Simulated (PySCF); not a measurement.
**C₃H₃BrGeO: core binding energies at several levels of theory**

Aim: compute the core binding energies of C₃H₃BrGeO (`O=CC#[C][GeH2][Br]`) at several levels, and see how far they spread and what each costs.

Computed with PySCF 2.14.0, with density-fitted response routines of our own, on a single molecule in the gas phase. Atoms are numbered from 0 throughout.

### 1 The starting structure

9 atoms, charge 0, multiplicity 1; geometry from: GFN2-xTB. The atoms were then displaced at random by about 0.01 Å, so the start is not that level's minimum.

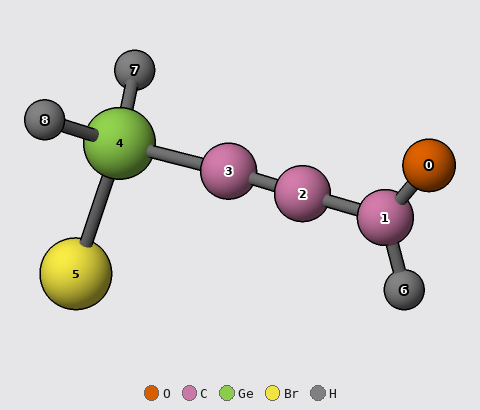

The starting geometry (oxygen orange, carbon pink, germanium green, bromine yellow, hydrogen grey), atoms numbered.

### 2 Relaxing the molecule at PBE0-D3(BJ)/def2-SVP

Job settings and geometry (Å):

```
{"job": {"xc": "PBE0", "basis": "def2-SVP", "d3": "d3bj", "grid": 1, "shake": 0.01, "kind": "geom"}, "charge": 0, "multiplicity": 1}
O     -3.272180    -0.883170     0.249620
C     -2.532990    -0.047750    -0.193740
C     -1.122660    -0.083030    -0.052590
C      0.132930    -0.129210     0.085980
Ge     1.996450    -0.128150     0.231260
Br     2.729910     1.738160    -0.838830
H     -2.854740     0.840030    -0.767300
H      2.590420    -1.319110    -0.454730
H      2.390670    -0.004930     1.706590
```

The run is started by

```
> OMP_NUM_THREADS=1 python probes_run.py task.json out
```

The driver reads the jobs from task.json and runs them one after another.

Log:

```text
step   0  E = -4840.96837188  max force = 0.099801
step   1  E = -4840.97333906  max force = 0.011032
step   2  E = -4840.97366641  max force = 0.004931
step   3  E = -4840.97389680  max force = 0.011456
step   4  E = -4840.97382120  max force = 0.005558
step   5  E = -4840.97413126  max force = 0.001677
step   6  E = -4840.97423829  max force = 0.001362
step   7  E = -4840.97425018  max force = 0.003549
step   8  E = -4840.97426336  max force = 0.003005
step   9  E = -4840.97428063  max force = 0.001102
step  10  E = -4840.97426766  max force = 0.000852
step  11  E = -4840.97428314  max force = 0.000583
step  12  E = -4840.97429364  max force = 0.000224
optimisation converged
```

Run time: 2.1 min. Hardware: 1 thread of Arm Neoverse V2, shared host; peak memory 0.56 GiB.

Relaxation path: (the energy doesn't fall at every step)

| step | energy from step 0 (eV) | largest force component (eV/Å) |
| --- | --- | --- |
| 0 | 0.0000 | 5.1320 |
| 1 | -0.1352 | 0.5673 |
| 2 | -0.1441 | 0.2536 |
| 3 | -0.1503 | 0.5891 |
| 4 | -0.1483 | 0.2858 |
| 5 | -0.1567 | 0.0862 |
| 6 | -0.1596 | 0.0700 |
| 7 | -0.1600 | 0.1825 |
| 8 | -0.1603 | 0.1545 |
| 9 | -0.1608 | 0.0567 |
| 10 | -0.1604 | 0.0438 |
| 11 | -0.1609 | 0.0300 |
| 12 | -0.1611 | 0.0115 |

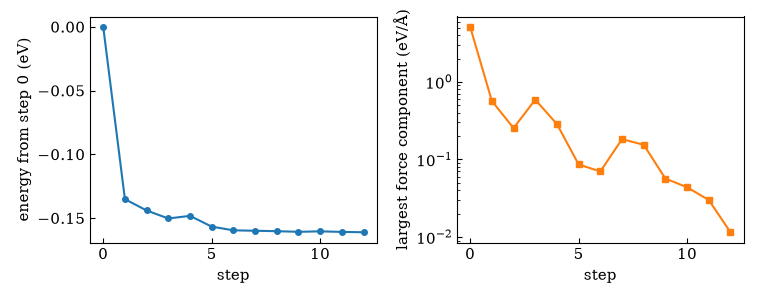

Energy and force, step by step.

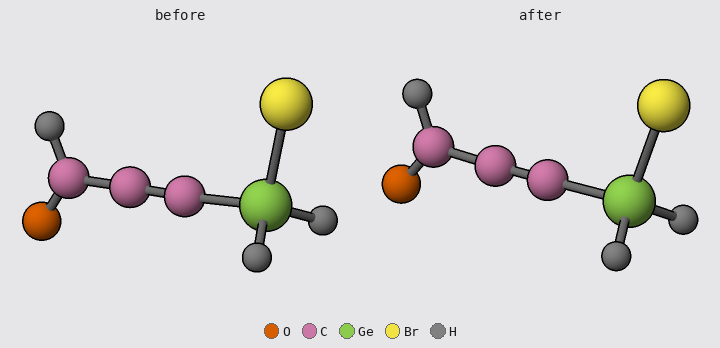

Before and after, at one scale.

Close pairs (by a distance rule), those that changed most:

| bond | before (Å) | after (Å) | change (Å) |
| --- | --- | --- | --- |
| C2–C3 | 1.264 | 1.220 | -0.044 |
| Ge4–H7 | 1.497 | 1.530 | +0.033 |
| C1–C2 | 1.418 | 1.450 | +0.033 |
| Ge4–Br5 | 2.273 | 2.302 | +0.029 |
| C3–Ge4 | 1.869 | 1.898 | +0.029 |
| C1–H6 | 1.105 | 1.117 | +0.012 |
| O0–C1 | 1.200 | 1.204 | +0.003 |
| Ge4–H8 | 1.532 | 1.530 | -0.002 |

The next job starts from the end point, and lists it.

| at the end point | value |
| --- | --- |
| point group (found at 0.08 Å tolerance) | Cs |
| rotational constants (GHz, main isotopes) | 3.521, 0.534, 0.466 |
| dipole moment (D) | 1.61 |

### 3 Core holes by ΔSCF: SCAN, X2C

Job settings and geometry (Å):

```
{"job": {"kind": "xps"}, "charge": 0, "multiplicity": 1}
O     -3.369618    -0.561341    -0.024329
C     -2.510262     0.203146    -0.378855
C     -1.097008     0.008885    -0.116751
C      0.099119    -0.121120     0.084763
Ge     1.963739    -0.313277     0.382085
Br     3.004219     1.476449    -0.624218
H     -2.744199     1.135570    -0.947504
H      2.460129    -1.593915    -0.291913
H      2.252305    -0.251066     1.883218
```

With the program's defaults for keys left out, this is: delta-SCF UKS SCAN, pcX-2 on the ionised atom, pcseg-1 elsewhere, spin-free X2C.

Log:

```text
ground state, core basis on atom 0 (O), 156 functions
  cycle   1  E = -4883.75851734  |g| = 8.72e-01
  cycle   2  E = -4882.21047756  |g| = 2.60e+00
  cycle   3  E = -4883.82854453  |g| = 5.12e-01
  cycle   4  E = -4883.88013209  |g| = 3.51e-01
  cycle   5  E = -4883.90241898  |g| = 2.02e-01
  cycle   6  E = -4883.91256603  |g| = 3.92e-02
  cycle   7  E = -4883.91306354  |g| = 8.04e-03
  cycle   8  E = -4883.91307776  |g| = 2.99e-03
  cycle   9  E = -4883.91308262  |g| = 8.14e-04
  cycle  10  E = -4883.91307835  |g| = 3.98e-04
  E(ground) = -4884.19622404 Eh
hole in O 1s of atom 0
  cycle   1  E = -4863.28720377  |g| = 2.22e+00
  cycle   2  E = -4861.30535661  |g| = 2.52e+00
  cycle   3  E = -4863.24732427  |g| = 1.08e+00
  cycle   4  E = -4863.82162382  |g| = 7.64e-01
  cycle   5  E = -4862.94334138  |g| = 9.06e-01
  cycle   6  E = -4864.08068078  |g| = 2.49e-01
  cycle   7  E = -4864.12395812  |g| = 1.15e-01
  cycle   8  E = -4864.13288071  |g| = 5.88e-02
  cycle   9  E = -4864.13511265  |g| = 2.87e-02
  cycle  10  E = -4864.13567717  |g| = 6.97e-03
  cycle  11  E = -4864.13571083  |g| = 2.22e-03
  cycle  12  E = -4864.13571779  |g| = 1.65e-03
  cycle  13  E = -4864.13572126  |g| = 1.20e-03
  cycle  14  E = -4864.13572794  |g| = 5.78e-04
  cycle  15  E = -4864.13572916  |g| = 6.30e-04
  cycle  16  E = -4864.13573290  |g| = 2.30e-04
  E(ion) = -4864.41966679 Eh   <S^2> = 0.7827   hole on atom = 1.000   binding energy = 538.148 eV
ground state, core basis on atom 1 (C), 156 functions
  cycle   1  E = -4883.88917491  |g| = 8.46e-02
  cycle   2  E = -4883.88412860  |g| = 1.70e-01
  cycle   3  E = -4883.88977273  |g| = 3.07e-02
  cycle   4  E = -4883.88996494  |g| = 6.23e-03
  cycle   5  E = -4883.88996695  |g| = 3.78e-03
  cycle   6  E = -4883.88996983  |g| = 5.97e-04
  cycle   7  E = -4883.88997041  |g| = 1.04e-04
  E(ground) = -4884.17489251 Eh
hole in C 1s of atom 1
  cycle   1  E = -4872.51794294  |g| = 1.50e+00
  cycle   2  E = -4866.02518859  |g| = 3.23e+00
  cycle   3  E = -4869.27709794  |g| = 1.82e+00
  cycle   4  E = -4871.69219253  |g| = 1.39e+00
  cycle   5  E = -4871.88204632  |g| = 8.69e-01
  cycle   6  E = -4872.92430754  |g| = 4.57e-01
  cycle   7  E = -4872.98800163  |g| = 3.49e-01
  cycle   8  E = -4873.02990500  |g| = 2.67e-01
  cycle   9  E = -4873.05330166  |g| = 1.73e-01
  cycle  10  E = -4873.07646568  |g| = 5.87e-02
  cycle  11  E = -4872.97021933  |g| = 3.43e-01
  cycle  12  E = -4873.07185508  |g| = 9.44e-02
  cycle  13  E = -4873.07913409  |g| = 1.71e-02
  cycle  14  E = -4873.07267808  |g| = 8.72e-02
  cycle  15  E = -4873.07895137  |g| = 2.60e-02
  cycle  16  E = -4873.07900282  |g| = 2.24e-02
  cycle  17  E = -4873.07907930  |g| = 2.03e-02
  cycle  18  E = -4873.07946298  |g| = 5.80e-03
  cycle  19  E = -4873.07947257  |g| = 4.70e-03
  cycle  20  E = -4873.07949794  |g| = 6.62e-04
  cycle  21  E = -4873.07949831  |g| = 7.30e-04
  cycle  22  E = -4873.07950023  |g| = 1.50e-04
  E(ion) = -4873.36299657 Eh   <S^2> = 0.9198   hole on atom = 1.000   binding energy = 294.207 eV
ground state, core basis on atom 2 (C), 156 functions
  cycle   1  E = -4883.88931882  |g| = 6.11e-02
  cycle   2  E = -4883.88857816  |g| = 5.96e-02
  cycle   3  E = -4883.88836698  |g| = 6.45e-02
  cycle   4  E = -4883.88944542  |g| = 1.02e-02
  cycle   5  E = -4883.88947055  |g| = 3.60e-03
  cycle   6  E = -4883.88946957  |g| = 6.24e-04
  cycle   7  E = -4883.88947165  |g| = 1.89e-04
  E(ground) = -4884.17563016 Eh
hole in C 1s of atom 2
  cycle   1  E = -4872.60502488  |g| = 1.51e+00
  cycle   2  E = -4866.58586509  |g| = 2.97e+00
  cycle   3  E = -4872.43014249  |g| = 1.05e+00
  cycle   4  E = -4872.74645174  |g| = 9.33e-01
  cycle   5  E = -4873.13884608  |g| = 3.20e-01
  cycle   6  E = -4873.17784511  |g| = 1.76e-01
  cycle   7  E = -4873.19048442  |g| = 7.80e-02
  cycle   8  E = -4873.19310259  |g| = 2.14e-02
  cycle   9  E = -4873.19353650  |g| = 1.00e-02
  cycle  10  E = -4873.19373382  |g| = 6.84e-03
  cycle  11  E = -4873.19388579  |g| = 2.99e-03
  cycle  12  E = -4873.19391544  |g| = 1.34e-03
  cycle  13  E = -4873.19391905  |g| = 6.38e-04
  cycle  14  E = -4873.19392192  |g| = 3.79e-04
  E(ion) = -4873.47786777 Eh   <S^2> = 0.8538   hole on atom = 1.000   binding energy = 291.101 eV
ground state, core basis on atom 3 (C), 156 functions
  cycle   1  E = -4883.88984333  |g| = 6.10e-02
  cycle   2  E = -4883.88883744  |g| = 6.68e-02
  cycle   3  E = -4883.88892225  |g| = 6.30e-02
  cycle   4  E = -4883.88997092  |g| = 9.44e-03
  cycle   5  E = -4883.89000014  |g| = 2.90e-03
  cycle   6  E = -4883.89000110  |g| = 6.93e-04
  cycle   7  E = -4883.89000202  |g| = 1.41e-04
  E(ground) = -4884.17564493 Eh
hole in C 1s of atom 3
  cycle   1  E = -4872.60389922  |g| = 1.51e+00
  cycle   2  E = -4867.74317736  |g| = 2.93e+00
  cycle   3  E = -4872.48881999  |g| = 1.13e+00
  cycle   4  E = -4872.88741152  |g| = 8.53e-01
  cycle   5  E = -4873.15379899  |g| = 2.80e-01
  cycle   6  E = -4873.19251925  |g| = 9.05e-02
  cycle   7  E = -4873.19788765  |g| = 2.29e-02
  cycle   8  E = -4873.19853559  |g| = 1.18e-02
  cycle   9  E = -4873.19882393  |g| = 7.84e-03
  cycle  10  E = -4873.19907619  |g| = 5.55e-03
  cycle  11  E = -4873.19912803  |g| = 5.58e-03
  cycle  12  E = -4873.19915425  |g| = 2.28e-03
  cycle  13  E = -4873.19916494  |g| = 1.20e-03
  cycle  14  E = -4873.19917017  |g| = 6.69e-04
  cycle  15  E = -4873.19917479  |g| = 2.87e-04
  E(ion) = -4873.48236086 Eh   <S^2> = 0.8853   hole on atom = 1.000   binding energy = 290.979 eV
```

It took 28 s on 1 thread of Arm Neoverse V2, shared host; peak memory 0.5 GiB.

The holes in one table. −ε is the ground-state orbital energy:

| hole | stands for | environment | ΔSCF (eV) | −ε (eV) | ⟨S²⟩ |
| --- | --- | --- | --- | --- | --- |
| O1s on O0 | O0 | aldehyde oxygen | 538.15 | 517.2 | 0.783 |
| C1s on C1 | C1 | aldehyde carbonyl carbon | 294.21 (doubtful) | 277.1 | 0.920 |
| C1s on C2 | C2 | alkyne carbon | 291.10 (doubtful) | 274.7 | 0.854 |
| C1s on C3 | C3 | alkyne carbon | 290.98 (doubtful) | 274.7 | 0.885 |

Doubtful: the ion did not converge, its hole moved, or its ⟨S²⟩ is well above 0.75.

### 4 Core-electron binding energies: B3LYP, X2C

The job, as its differences from that of step 3:

```diff
@@ -1,2 +1,2 @@
-{"job": {"kind": "xps"}, "charge": 0, "multiplicity": 1}
+{"job": {"kind": "xps", "xc": "B3LYP"}, "charge": 0, "multiplicity": 1}
 O     -3.369618    -0.561341    -0.024329
```

Method: delta-SCF UKS B3LYP, pcX-2 on the ionised atom, pcseg-1 elsewhere, spin-free X2C.

Log:

```text
ground state, core basis on atom 0 (O), 156 functions
  cycle   1  E = -4883.97581265  |g| = 8.92e-01
  cycle   2  E = -4883.27727882  |g| = 2.02e+00
  cycle   3  E = -4884.12626804  |g| = 2.27e-01
  cycle   4  E = -4884.13671801  |g| = 1.25e-01
  cycle   5  E = -4884.13959385  |g| = 7.05e-02
  cycle   6  E = -4884.14081953  |g| = 1.38e-02
  cycle   7  E = -4884.14086680  |g| = 2.72e-03
  cycle   8  E = -4884.14086655  |g| = 6.32e-04
  cycle   9  E = -4884.14086746  |g| = 1.39e-04
  E(ground) = -4884.14858523 Eh
hole in O 1s of atom 0
  cycle   1  E = -4863.52685770  |g| = 2.23e+00
  cycle   2  E = -4861.76844291  |g| = 2.46e+00
  cycle   3  E = -4863.75182700  |g| = 9.30e-01
  cycle   4  E = -4864.16556815  |g| = 6.36e-01
  cycle   5  E = -4863.97905182  |g| = 6.41e-01
  cycle   6  E = -4864.35100848  |g| = 1.40e-01
  cycle   7  E = -4864.36753841  |g| = 3.44e-02
  cycle   8  E = -4864.36825564  |g| = 1.91e-02
  cycle   9  E = -4864.36847330  |g| = 7.14e-03
  cycle  10  E = -4864.36850268  |g| = 1.58e-03
  cycle  11  E = -4864.36850401  |g| = 4.00e-04
  E(ion) = -4864.37625991 Eh   <S^2> = 0.7625   hole on atom = 1.000   binding energy = 538.032 eV
ground state, core basis on atom 1 (C), 156 functions
  cycle   1  E = -4884.11738385  |g| = 6.98e-02
  cycle   2  E = -4884.11483555  |g| = 1.28e-01
  cycle   3  E = -4884.11792573  |g| = 1.73e-02
  cycle   4  E = -4884.11797747  |g| = 7.20e-03
  cycle   5  E = -4884.11798919  |g| = 2.61e-03
  cycle   6  E = -4884.11799022  |g| = 2.16e-04
  E(ground) = -4884.12550247 Eh
hole in C 1s of atom 1
  cycle   1  E = -4872.74941756  |g| = 1.50e+00
  cycle   2  E = -4869.41219440  |g| = 2.70e+00
  cycle   3  E = -4872.79755910  |g| = 8.76e-01
  cycle   4  E = -4873.01337534  |g| = 7.60e-01
  cycle   5  E = -4872.23380480  |g| = 8.85e-01
  cycle   6  E = -4873.23739821  |g| = 3.31e-01
  cycle   7  E = -4873.28308339  |g| = 1.35e-01
  cycle   8  E = -4873.29713063  |g| = 3.57e-02
  cycle   9  E = -4873.29761696  |g| = 2.20e-02
  cycle  10  E = -4873.29797722  |g| = 4.78e-03
  cycle  11  E = -4873.29799987  |g| = 2.80e-03
  cycle  12  E = -4873.29800688  |g| = 2.16e-03
  cycle  13  E = -4873.29801674  |g| = 1.00e-03
  cycle  14  E = -4873.29801771  |g| = 3.38e-04
  E(ion) = -4873.30554021 Eh   <S^2> = 0.7840   hole on atom = 1.000   binding energy = 294.426 eV
ground state, core basis on atom 2 (C), 156 functions
  cycle   1  E = -4884.11762495  |g| = 4.60e-02
  cycle   2  E = -4884.11746174  |g| = 3.38e-02
  cycle   3  E = -4884.11748508  |g| = 3.19e-02
  cycle   4  E = -4884.11770500  |g| = 9.54e-03
  cycle   5  E = -4884.11772982  |g| = 1.13e-03
  cycle   6  E = -4884.11773199  |g| = 4.19e-04
  E(ground) = -4884.12524434 Eh
hole in C 1s of atom 2
  cycle   1  E = -4872.83727150  |g| = 1.52e+00
  cycle   2  E = -4867.19021426  |g| = 2.93e+00
  cycle   3  E = -4872.80293260  |g| = 9.46e-01
  cycle   4  E = -4873.15982510  |g| = 7.30e-01
  cycle   5  E = -4873.38223081  |g| = 2.62e-01
  cycle   6  E = -4873.41213421  |g| = 7.60e-02
  cycle   7  E = -4873.41416880  |g| = 4.30e-02
  cycle   8  E = -4873.41499296  |g| = 1.26e-02
  cycle   9  E = -4873.41510541  |g| = 4.99e-03
  cycle  10  E = -4873.41513293  |g| = 2.44e-03
  cycle  11  E = -4873.41515172  |g| = 1.17e-03
  cycle  12  E = -4873.41515887  |g| = 3.72e-04
  E(ion) = -4873.42271040 Eh   <S^2> = 0.7840   hole on atom = 1.000   binding energy = 291.231 eV
ground state, core basis on atom 3 (C), 156 functions
  cycle   1  E = -4884.11759268  |g| = 4.96e-02
  cycle   2  E = -4884.11636930  |g| = 7.46e-02
  cycle   3  E = -4884.11760603  |g| = 2.78e-02
  cycle   4  E = -4884.11780300  |g| = 1.28e-03
  cycle   5  E = -4884.11780739  |g| = 3.54e-04
  E(ground) = -4884.12556231 Eh
hole in C 1s of atom 3
  cycle   1  E = -4872.83715966  |g| = 1.52e+00
  cycle   2  E = -4869.23117320  |g| = 2.75e+00
  cycle   3  E = -4873.00056665  |g| = 8.62e-01
  cycle   4  E = -4873.18145593  |g| = 7.68e-01
  cycle   5  E = -4873.39951426  |g| = 2.00e-01
  cycle   6  E = -4873.41891391  |g| = 6.68e-02
  cycle   7  E = -4873.42105454  |g| = 2.10e-02
  cycle   8  E = -4873.42129655  |g| = 1.08e-02
  cycle   9  E = -4873.42138659  |g| = 4.28e-03
  cycle  10  E = -4873.42142696  |g| = 2.44e-03
  cycle  11  E = -4873.42145843  |g| = 8.61e-04
  cycle  12  E = -4873.42145843  |g| = 3.37e-04
  E(ion) = -4873.42918489 Eh   <S^2> = 0.7917   hole on atom = 1.000   binding energy = 291.063 eV
```

Wall time 53 s (1 thread of Arm Neoverse V2, shared host); peak memory 0.71 GiB.

The holes in one table. −ε is the ground-state orbital energy:

| hole | stands for | environment | ΔSCF (eV) | −ε (eV) | ⟨S²⟩ |
| --- | --- | --- | --- | --- | --- |
| O1s on O0 | O0 | aldehyde oxygen | 538.03 | 521.5 | 0.763 |
| C1s on C1 | C1 | aldehyde carbonyl carbon | 294.43 | 280.4 | 0.784 |
| C1s on C2 | C2 | alkyne carbon | 291.23 | 278.0 | 0.784 |
| C1s on C3 | C3 | alkyne carbon | 291.06 | 278.0 | 0.792 |

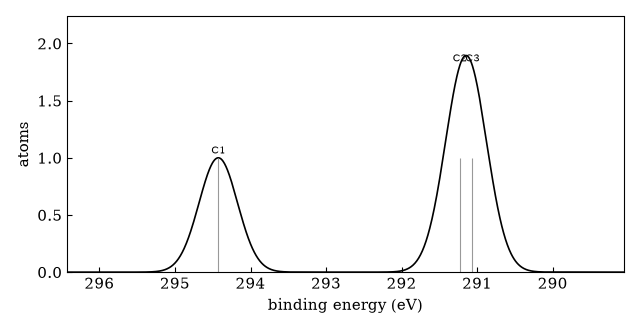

The C1s photoelectron lines, weighted by the number of atoms. Lines are broadened to a width of 0.60 eV (Gaussian).

### 5 Core holes by ΔSCF: PBE0, X2C

The job, as its differences from that of step 4:

```diff
@@ -1,2 +1,2 @@
-{"job": {"kind": "xps", "xc": "B3LYP"}, "charge": 0, "multiplicity": 1}
+{"job": {"kind": "xps", "xc": "PBE0"}, "charge": 0, "multiplicity": 1}
 O     -3.369618    -0.561341    -0.024329
```

Method: delta-SCF UKS PBE0, pcX-2 on the ionised atom, pcseg-1 elsewhere, spin-free X2C.

Log:

```text
ground state, core basis on atom 0 (O), 156 functions
  cycle   1  E = -4883.11907271  |g| = 8.35e-01
  cycle   2  E = -4882.61145786  |g| = 1.78e+00
  cycle   3  E = -4883.25933281  |g| = 1.76e-01
  cycle   4  E = -4883.26620081  |g| = 8.47e-02
  cycle   5  E = -4883.26773889  |g| = 3.87e-02
  cycle   6  E = -4883.26809247  |g| = 1.08e-02
  cycle   7  E = -4883.26812013  |g| = 2.05e-03
  cycle   8  E = -4883.26812126  |g| = 4.95e-04
  E(ground) = -4883.27430386 Eh
hole in O 1s of atom 0
  cycle   1  E = -4862.66904748  |g| = 2.23e+00
  cycle   2  E = -4861.07889566  |g| = 2.35e+00
  cycle   3  E = -4862.94706012  |g| = 8.91e-01
  cycle   4  E = -4863.35234350  |g| = 5.72e-01
  cycle   5  E = -4863.47454706  |g| = 2.61e-01
  cycle   6  E = -4863.50950446  |g| = 7.97e-02
  cycle   7  E = -4863.51268633  |g| = 2.09e-02
  cycle   8  E = -4863.51295749  |g| = 7.83e-03
  cycle   9  E = -4863.51299994  |g| = 1.86e-03
  cycle  10  E = -4863.51300644  |g| = 8.61e-04
  cycle  11  E = -4863.51300943  |g| = 4.80e-04
  E(ion) = -4863.51921218 Eh   <S^2> = 0.7642   hole on atom = 1.000   binding energy = 537.563 eV
ground state, core basis on atom 1 (C), 156 functions
  cycle   1  E = -4883.24465493  |g| = 8.57e-02
  cycle   2  E = -4883.24198836  |g| = 1.34e-01
  cycle   3  E = -4883.24529987  |g| = 2.49e-02
  cycle   4  E = -4883.24540578  |g| = 6.84e-03
  cycle   5  E = -4883.24542281  |g| = 1.58e-03
  cycle   6  E = -4883.24542289  |g| = 1.96e-04
  E(ground) = -4883.25145737 Eh
hole in C 1s of atom 1
  cycle   1  E = -4871.89789886  |g| = 1.50e+00
  cycle   2  E = -4869.50495065  |g| = 2.28e+00
  cycle   3  E = -4871.95993257  |g| = 8.66e-01
  cycle   4  E = -4872.28092098  |g| = 5.92e-01
  cycle   5  E = -4872.41856341  |g| = 1.97e-01
  cycle   6  E = -4872.43919731  |g| = 8.97e-02
  cycle   7  E = -4872.44392276  |g| = 2.73e-02
  cycle   8  E = -4872.44425140  |g| = 1.47e-02
  cycle   9  E = -4872.44439217  |g| = 5.24e-03
  cycle  10  E = -4872.44444260  |g| = 3.23e-03
  cycle  11  E = -4872.44449686  |g| = 2.19e-03
  cycle  12  E = -4872.44453041  |g| = 1.89e-03
  cycle  13  E = -4872.44459879  |g| = 1.61e-03
  cycle  14  E = -4872.44468303  |g| = 2.08e-03
  cycle  15  E = -4872.44470128  |g| = 1.02e-03
  cycle  16  E = -4872.44470689  |g| = 2.06e-04
  E(ion) = -4872.45074110 Eh   <S^2> = 0.8090   hole on atom = 1.000   binding energy = 293.902 eV
ground state, core basis on atom 2 (C), 156 functions
  cycle   1  E = -4883.24534319  |g| = 6.12e-02
  cycle   2  E = -4883.24529307  |g| = 2.51e-02
  cycle   3  E = -4883.24524544  |g| = 2.90e-02
  cycle   4  E = -4883.24541957  |g| = 8.92e-03
  cycle   5  E = -4883.24544156  |g| = 6.47e-04
  cycle   6  E = -4883.24544316  |g| = 3.19e-04
  E(ground) = -4883.25146737 Eh
hole in C 1s of atom 2
  cycle   1  E = -4871.98328951  |g| = 1.52e+00
  cycle   2  E = -4866.90368917  |g| = 2.86e+00
  cycle   3  E = -4872.04678820  |g| = 8.66e-01
  cycle   4  E = -4872.35149411  |g| = 6.63e-01
  cycle   5  E = -4872.53552563  |g| = 2.32e-01
  cycle   6  E = -4872.55923865  |g| = 5.99e-02
  cycle   7  E = -4872.56053717  |g| = 3.55e-02
  cycle   8  E = -4872.56113667  |g| = 1.10e-02
  cycle   9  E = -4872.56125158  |g| = 5.20e-03
  cycle  10  E = -4872.56130661  |g| = 3.24e-03
  cycle  11  E = -4872.56135220  |g| = 1.33e-03
  cycle  12  E = -4872.56136076  |g| = 4.17e-04
  E(ion) = -4872.56741216 Eh   <S^2> = 0.8026   hole on atom = 1.000   binding energy = 290.728 eV
ground state, core basis on atom 3 (C), 156 functions
  cycle   1  E = -4883.24529354  |g| = 6.54e-02
  cycle   2  E = -4883.24408255  |g| = 7.57e-02
  cycle   3  E = -4883.24509684  |g| = 4.22e-02
  cycle   4  E = -4883.24554826  |g| = 1.08e-03
  cycle   5  E = -4883.24555059  |g| = 4.14e-04
  E(ground) = -4883.25177417 Eh
hole in C 1s of atom 3
  cycle   1  E = -4871.98142000  |g| = 1.52e+00
  cycle   2  E = -4870.32936429  |g| = 2.20e+00
  cycle   3  E = -4872.41490771  |g| = 5.01e-01
  cycle   4  E = -4872.48361028  |g| = 4.38e-01
  cycle   5  E = -4872.55319684  |g| = 1.71e-01
  cycle   6  E = -4872.56527509  |g| = 3.32e-02
  cycle   7  E = -4872.56608824  |g| = 1.52e-02
  cycle   8  E = -4872.56635035  |g| = 9.00e-03
  cycle   9  E = -4872.56652933  |g| = 6.09e-03
  cycle  10  E = -4872.56668616  |g| = 3.03e-03
  cycle  11  E = -4872.56671650  |g| = 9.61e-04
  cycle  12  E = -4872.56671781  |g| = 4.25e-04
  E(ion) = -4872.57290511 Eh   <S^2> = 0.8160   hole on atom = 1.000   binding energy = 290.587 eV
```

Run time: 53 s. Hardware: 1 thread of Arm Neoverse V2, shared host; peak memory 0.71 GiB.

Binding energies by hole, beside the orbital energy of the ground state; the difference holds orbital relaxation and, for a density functional, its self-interaction error:

| hole | stands for | environment | ΔSCF (eV) | −ε (eV) | ⟨S²⟩ |
| --- | --- | --- | --- | --- | --- |
| O1s on O0 | O0 | aldehyde oxygen | 537.56 | 523.7 | 0.764 |
| C1s on C1 | C1 | aldehyde carbonyl carbon | 293.90 | 281.8 | 0.809 |
| C1s on C2 | C2 | alkyne carbon | 290.73 | 279.5 | 0.803 |
| C1s on C3 | C3 | alkyne carbon | 290.59 | 279.5 | 0.816 |

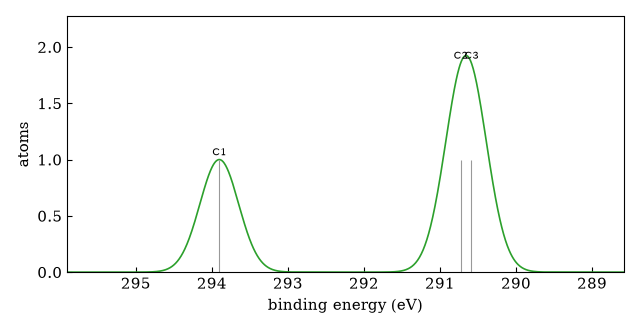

The C1s photoelectron lines, weighted by the number of atoms. Lines are broadened to a width of 0.60 eV (Gaussian).

(Part 1 of 3 ends here.)
